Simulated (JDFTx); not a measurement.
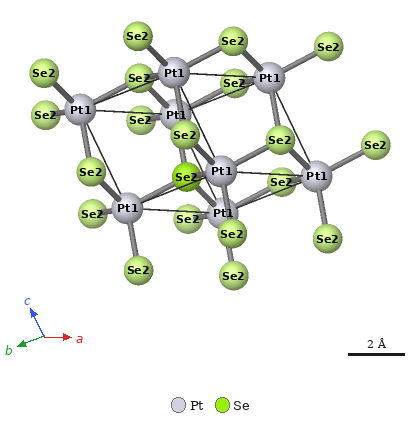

*The structure as given in the input (ball-and-stick view of the reduced cell, seen at an oblique angle; neighbours outside the cell are drawn fainter; atoms are numbered from 1 in the order of the input). An atom can appear more than once, as a periodic image.*

Near neighbours in the periodic cell (some may lie outside the picture): Pt has 4 Se at 2.45 Å; Se has 4 Pt at 2.45 Å.

# Run report: PtSe, geometry relaxation

System: PtSe (I-4m2, 2 atoms in the cell).
Method: Kohn-Sham DFT of a periodic cell, LDA, SPMS-PBE-1.0, no spin polarisation (JDFTx 1.7.0 (patched build)).

The structure was built on a prototype by a generator; it need not be a known phase. The run did not end well. It belongs to a series of runs on one base structure; here: relaxed cell strained by -0.01 in Voigt component 1.

## The input
```
lattice \
    0.0000000000     5.3031330081     5.3031330081 \
    5.3567000082     0.0000000000     5.3567000082 \
    5.3567000082     5.3567000082     0.0000000000
coords-type Lattice
ion Pt     0.0000000000     0.0000000000     0.0000000000 1
ion Se     0.2500000200     0.2500000200     0.2500000200 1

ion-species pseudo/Pt.upf
ion-species pseudo/Se.upf
elec-cutoff 40 320
elec-ex-corr lda-PW
kpoint-folding 3 3 3
elec-n-bands 17
electronic-SCF nIterations 100 energyDiffThreshold 1e-10
electronic-minimize nIterations 30 energyDiffThreshold 1e-7
forces-output-coords Cartesian
ionic-minimize nIterations 20 energyDiffThreshold 1e-8 knormThreshold 2e-5

dump-name run.$VAR
dump End Ecomponents EigStats BandEigs Kpoints Forces Stress
```

Launched with:
```bash
jdftx -c 1 -i PtSe.in -o PtSe.out
```

## The program's output
```
*************** JDFTx 1.7.0 (patched build) ***************

Input parsed successfully to the following command list (including defaults):
[... the input with its defaults ...]

---------- Setting up symmetries ----------

Non-trivial transmission matrix:
[   1   0   0  ]
[  -1   1   0  ]
[   0   0   1  ]
with reduced lattice vectors:
[     -5.303133      5.303133      5.303133  ]
[      5.356700      0.000000      5.356700  ]
[      0.000000      5.356700      0.000000  ]

Found 16 point-group symmetries of the bravais lattice
Found 8 space-group symmetries with basis
Applied RMS atom displacement 1.84945e-07 bohrs to make symmetries exact.

---------- Initializing the Grid ----------
R =
[            0      5.30313      5.30313  ]
[       5.3567            0       5.3567  ]
[       5.3567       5.3567            0  ]
unit cell volume = 304.339
G =
[  -0.592403   0.586479   0.586479  ]
[   0.592403  -0.586479   0.586479  ]
[   0.592403   0.586479  -0.586479  ]
Minimum fftbox size, Smin = [  64  64  64  ]
Chosen fftbox size, S = [  64  64  64  ]

---------- Initializing tighter grid for wavefunction operations ----------
R =
[            0      5.30313      5.30313  ]
[       5.3567            0       5.3567  ]
[       5.3567       5.3567            0  ]
unit cell volume = 304.339
G =
[  -0.592403   0.586479   0.586479  ]
[   0.592403  -0.586479   0.586479  ]
[   0.592403   0.586479  -0.586479  ]
Minimum fftbox size, Smin = [  44  44  44  ]
Chosen fftbox size, S = [  48  48  48  ]

---------- Exchange Correlation functional ----------
Initalized Slater LDA exchange.
Initalized Perdew-Wang LDA correlation.

---------- Setting up pseudopotentials ----------
Width of ionic core gaussian charges (only for fluid interactions / plotting) set to 0

Reading pseudopotential file 'pseudo/Pt.upf':
  'Pt' pseudopotential, 'PBE' functional
  WARNING: this pseudopotential is for another kind of functional than that of the calculation, 'lda-PW'.
  Generated using ONCVPSP code by D. R. Hamann
  18 valence electrons, 4 orbitals, 8 projectors, 1001 radial grid points, with lMax = 3
    5S    l: 0   occupation:  2.0   eigenvalue: -3.741794
    5P    l: 1   occupation:  6.0   eigenvalue: -2.058654
    5D    l: 2   occupation:  9.0   eigenvalue: -0.225689
    6S    l: 0   occupation:  1.0   eigenvalue: -0.207978
  Core radius for overlap checks: 2.27 bohrs.

Reading pseudopotential file 'pseudo/Se.upf':
  'Se' pseudopotential, 'PBE' functional
  WARNING: this pseudopotential is for another kind of functional than that of the calculation, 'lda-PW'.
  Generated using ONCVPSP code by D. R. Hamann
  16 valence electrons, 3 orbitals, 6 projectors, 1001 radial grid points, with lMax = 2
    3D    l: 2   occupation: 10.0   eigenvalue: -1.952304
    4S    l: 0   occupation:  2.0   eigenvalue: -0.635300
    4P    l: 1   occupation:  4.0   eigenvalue: -0.239292
  Core radius for overlap checks: 2.04 bohrs.

Initialized 2 species with 2 total atoms.

Folded 1 k-points by 3x3x3 to 27 k-points.

---------- Setting up k-points, bands, fillings ----------
Adding inversion symmetry to k-mesh for non-inversion-symmetric unit cell.
Reduced to 6 k-points under symmetry.
Computing the number of bands and number of electrons
Calculating initial fillings.
nElectrons:  34.000000   nBands: 17   nStates: 6

----- Setting up reduced wavefunction bases (one per k-point) -----
average nbasis = 3675.148 , ideal nbasis = 3677.402

---------- Setting up ewald sum ----------
Optimum gaussian width for ewald sums = 2.424777 bohr.
Real space sum over 1331 unit cells with max indices [  5  5  5  ]
Reciprocal space sum over 2197 terms with max indices [  6  6  6  ]

---------- Allocating electronic variables ----------
Initializing wave functions:  linear combination of atomic orbitals
Pt pseudo-atom occupations:   s ( 2 0 )  p ( 6 )  d ( 10 )
Se pseudo-atom occupations:   s ( 2 )  p ( 4 )  d ( 10 )
	FillingsUpdate:  mu: +0.475186552  nElectrons: 34.000000
LCAOMinimize: Iter:   0  Etot: -227.6208077910756913  |grad|_K:  1.398e-02  alpha:  1.000e+00
	FillingsUpdate:  mu: +0.479332269  nElectrons: 34.000000
LCAOMinimize: Iter:   1  Etot: -227.7440079569670957  |grad|_K:  1.075e-03  alpha:  4.210e-01  linmin: -8.590e-02  cgtest:  4.346e-01
LCAOMinimize: Encountered beta<0, resetting CG.
	FillingsUpdate:  mu: +0.487217184  nElectrons: 34.000000
LCAOMinimize: Iter:   2  Etot: -227.7447380124928316  |grad|_K:  5.873e-04  alpha:  6.668e-01  linmin:  1.368e-01  cgtest: -5.770e-01
	FillingsUpdate:  mu: +0.487000276  nElectrons: 34.000000
LCAOMinimize: Iter:   3  Etot: -227.7448463178419331  |grad|_K:  2.991e-04  alpha:  4.699e-01  linmin:  5.489e-05  cgtest:  7.689e-01
LCAOMinimize: Encountered beta<0, resetting CG.
LCAOMinimize: None of the convergence criteria satisfied after 3 iterations.

-------- Electronic minimization -----------
Will mix electronic density at each iteration.
SCF: Cycle:  0   Etot: -227.811500089298420   dEtot: -1.041e-01   |Residual|: 1.154e-01   |deigs|: 6.221e-03
SCF: Cycle:  1   Etot: -227.821228196270766   dEtot: -9.728e-03   |Residual|: 5.248e-02   |deigs|: 2.437e-02
SCF: Cycle:  2   Etot: -227.822723831624387   dEtot: -1.496e-03   |Residual|: 1.722e-02   |deigs|: 1.599e-02
SCF: Cycle:  3   Etot: -227.822578998598033   dEtot: +1.448e-04   |Residual|: 2.199e-02   |deigs|: 1.178e-02
SCF: Cycle:  4   Etot: -227.823108043290944   dEtot: -5.290e-04   |Residual|: 5.768e-03   |deigs|: 4.907e-03
SCF: Cycle:  5   Etot: -227.823186099108739   dEtot: -7.806e-05   |Residual|: 2.258e-03   |deigs|: 1.386e-03
SCF: Cycle:  6   Etot: -227.823197436055068   dEtot: -1.134e-05   |Residual|: 1.798e-03   |deigs|: 3.334e-04
SCF: Cycle:  7   Etot: -227.823226348690554   dEtot: -2.891e-05   |Residual|: 2.357e-03   |deigs|: 7.938e-04
SCF: Cycle:  8   Etot: -227.823252214404590   dEtot: -2.587e-05   |Residual|: 2.322e-03   |deigs|: 1.043e-05
SCF: Cycle:  9   Etot: -227.823255184700486   dEtot: -2.970e-06   |Residual|: 2.396e-03   |deigs|: 2.656e-05
[... 80 further cycles ...]
SCF: Cycle: 90   Etot: -227.823517448948337   dEtot: -5.288e-07   |Residual|: 1.358e-03   |deigs|: 9.416e-07
SCF: Cycle: 91   Etot: -227.823517782712202   dEtot: -3.338e-07   |Residual|: 1.478e-03   |deigs|: 1.309e-06
SCF: Cycle: 92   Etot: -227.823518564342351   dEtot: -7.816e-07   |Residual|: 1.277e-03   |deigs|: 1.949e-05
SCF: Cycle: 93   Etot: -227.823519294563653   dEtot: -7.302e-07   |Residual|: 1.168e-03   |deigs|: 8.047e-06
SCF: Cycle: 94   Etot: -227.823519656652422   dEtot: -3.621e-07   |Residual|: 1.135e-03   |deigs|: 3.915e-06
SCF: Cycle: 95   Etot: -227.823520179227870   dEtot: -5.226e-07   |Residual|: 1.132e-03   |deigs|: 8.484e-06
SCF: Cycle: 96   Etot: -227.823520883013373   dEtot: -7.038e-07   |Residual|: 1.073e-03   |deigs|: 8.510e-06
SCF: Cycle: 97   Etot: -227.823521408970009   dEtot: -5.260e-07   |Residual|: 1.042e-03   |deigs|: 4.239e-06
SCF: Cycle: 98   Etot: -227.823521887823716   dEtot: -4.789e-07   |Residual|: 8.543e-04   |deigs|: 1.226e-05
SCF: Cycle: 99   Etot: -227.823522375913285   dEtot: -4.881e-07   |Residual|: 6.656e-04   |deigs|: 9.304e-06
SCF: None of the convergence criteria satisfied after 100 iterations.

Setting wave functions to eigenvectors of Hamiltonian

# Stress tensor in Cartesian coordinates [Eh/a0^3]:
[  0.000148334            0            0  ]
[            0  -0.00012031            0  ]
[            0            0  -0.00012031  ]

# Ionic positions in lattice coordinates:
ion Pt   0.000000010000000   0.000000010000000   0.000000010000000 1
ion Se   0.250000010000000   0.250000010000000   0.250000010000000 1

# Forces in Cartesian coordinates:
force Pt   0.000000000000000  -0.000000000000000  -0.000000000000000 1
force Se  -0.000000000000000   0.000000000000000   0.000000000000000 1

# Energy components:
   Eewald =     -146.1560683392505950
       EH =       62.8448746333995203
     Eloc =     -166.3916305742685040
      Enl =      -51.6203028896873661
      Exc =      -43.4038833158133741
 Exc_core =       15.8109243476004480
       KE =      101.0925637621065647
-------------------------------------
     Etot =     -227.8235223759132850

IonicMinimize: Iter:   0  Etot: -227.823522375913285  |grad|_K:       -nan
IonicMinimize: 	Bad step direction: g.d > 0.
IonicMinimize: 	Undoing step.

#--- Lowdin population analysis ---
# oxidation-state Pt +0.355
# oxidation-state Se -0.122

-------- Electronic minimization -----------
Will mix electronic density at each iteration.
SCF: Cycle:  0   Etot: -227.823522573448884   dEtot: -1.975e-07   |Residual|: 1.669e-04   |deigs|: 2.905e-08
SCF: Cycle:  1   Etot: -227.823522815115723   dEtot: -2.417e-07   |Residual|: 7.121e-05   |deigs|: 2.547e-05
[... 96 further cycles ...]
SCF: Cycle: 98   Etot: -227.823533447584282   dEtot: -5.787e-08   |Residual|: 3.619e-04   |deigs|: 1.319e-05
SCF: Cycle: 99   Etot: -227.823533500702268   dEtot: -5.312e-08   |Residual|: 1.557e-04   |deigs|: 1.143e-05
SCF: None of the convergence criteria satisfied after 100 iterations.

Setting wave functions to eigenvectors of Hamiltonian
IonicMinimize: 	Step failed along negative gradient direction.
IonicMinimize: Probably at roundoff error limit. (Stopping)

Dumping 'run.eigStats' ...
	eMin: -3.159299 at state 0 ( [ +0.000000 +0.000000 +0.000000 ] spin 0 )
	HOMO: +0.538865 at state 0 ( [ +0.000000 +0.000000 +0.000000 ] spin 0 )
	mu  : unavailable
	LUMO: unavailable
	eMax: +0.538865 at state 0 ( [ +0.000000 +0.000000 +0.000000 ] spin 0 )
	HOMO-LUMO gap: unavailable
	Optical gap  : unavailable
WARNING: the last solve of the electrons (or of bands or displaced states from it) ended unconverged.
Done!
```

## What the run reported

| quantity | value |
| --- | --- |
| outcome | not converged |
| space group (tolerance 0.01 Å) | I-4m2 (119) |
| electrons treated | 34 |
| free energy | −6199.3939 eV |
| pressure | 0.91 GPa |
| final volume | 45.10 Å³ |
| largest force (length of the vector) | under 0.001 eV/Å |
| hardware | 1 thread of Intel Xeon @ 2.50GHz (Skylake/Cascade Lake), 64 GiB of memory available, shared host |
| wall time | 4.3 min |
| peak memory | 0.14 GiB |

Settings chosen away from the usual ones: relaxed cell strained by -0.01 in Voigt component 1. The run did not converge. Its last values are not results. Further notes kept with the run: electrons: none of the convergence criteria satisfied. Notes on the run: WARNING: this pseudopotential is for another kind of functional than that of the calculation, 'lda-PW'; WARNING: the last solve of the electrons (or of bands or displaced states from it) ended unconverged. Points of doubt noted for this run: coarse mesh.
